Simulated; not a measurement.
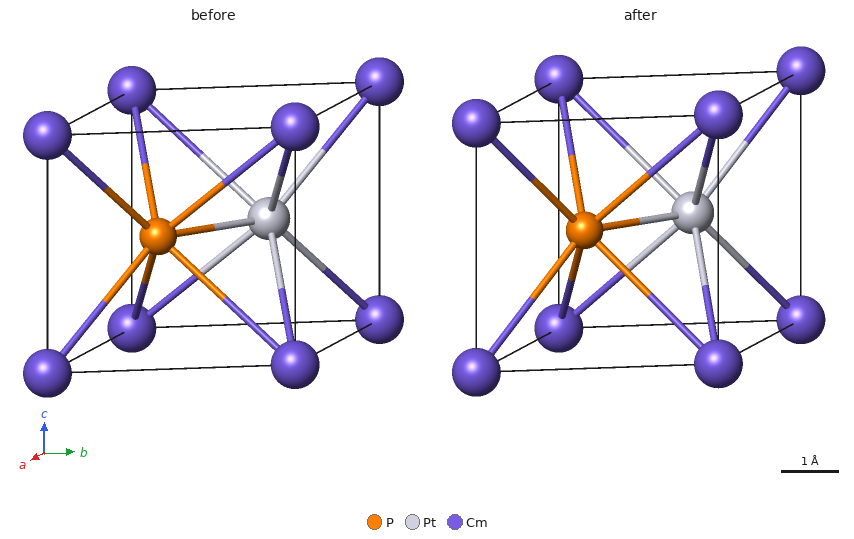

The structure of crystalline CmPPt (built on the SmPPt-type type) (coarse preliminary run) before (left) and after (right) a relaxation, at one scale.

The picture is a ball-and-stick view of the cell of the calculation, seen slightly off an axis.

These are results of an electronic-structure code, DFT PBEsol, scalar-relativistic, plane waves, PAW, not measurements.

Input
```yaml
crystal:
  lattice:
    - [4.4395382187, 0.0, 0.0]
    - [-2.2197691094, 3.8447528785, 0.0]
    - [0.0, 0.0, 4.2718541432]
  atoms:
    - { symbol: P, position: [0.6666666667, 0.3333333333, 0.5] }
    - { symbol: Pt, position: [0.3333333333, 0.6666666667, 0.5] }
    - { symbol: Cm, position: [0.0, 0.0, 0.0], spin: 7.52 }
basis:
  ecutwfc: 420
  ecutrho_ratio: 4
kpoints:
  mp_grid: { grid: [6, 6, 4] }
hamiltonian:
  xc: pbesol
scf:
  occupations: { method: gaussian, width: 0.05 }
  lower_state_search: "off"
output:
  forces: true
  stress: true
  eigenvalues: true
  populations: true
magnetization:
  spin_polarized: true
relax:
  f_tol: 0.04
  max_steps: 40
  cell: { stress_tol: 0.4, fix: [volume] }
checkpoint:
  read: start.run
  write: ck
  compress: false
  write_wavefunctions: false
  write_every: 100000
```

Launched with:
```bash
dft run input.yaml --threads 4 --pin off --max-ram 4096MiB --backend cpu --events-out ev --progress --plain --runs-dir out
```

Question: What changed between the two?

Answer: The energy falls by 55.6 meV per cell of the calculation in 1 accepted move (2 points after the start). All forces vanish by symmetry, so only the cell relaxes. The pressure goes from −19.19 to −18.27 GPa. At 1 point the geometry stayed and the basis and grid were re-selected for the new cell (energy shift of less than 0.05 meV per cell of the calculation at most each time). No atom moves by more than 0.005 Å relative to the cell. The drawn cell changes at constant volume: a = b 4.440 → 4.339 Å (−2.3 %), c 4.272 → 4.472 Å (+4.7 %). Some distances before and after: P1–Pt2 2.563 → 2.505 Å, P1–Cm3 3.336 → 3.358 Å, Pt2–Cm3 3.336 → 3.358 Å. The space group stays P-6m2 (No. 187). The run may lie on a higher electronic state than the lowest, so the end point isn't shown to be the ground-state structure.

Time and hardware: the PBEsol fixed-volume relaxation behind this (3 atoms in its input) took 14 s (wall time) on 4 threads of Arm Neoverse N1, with a peak memory of 0.47 GiB. The host was shared, and the program was a development build.
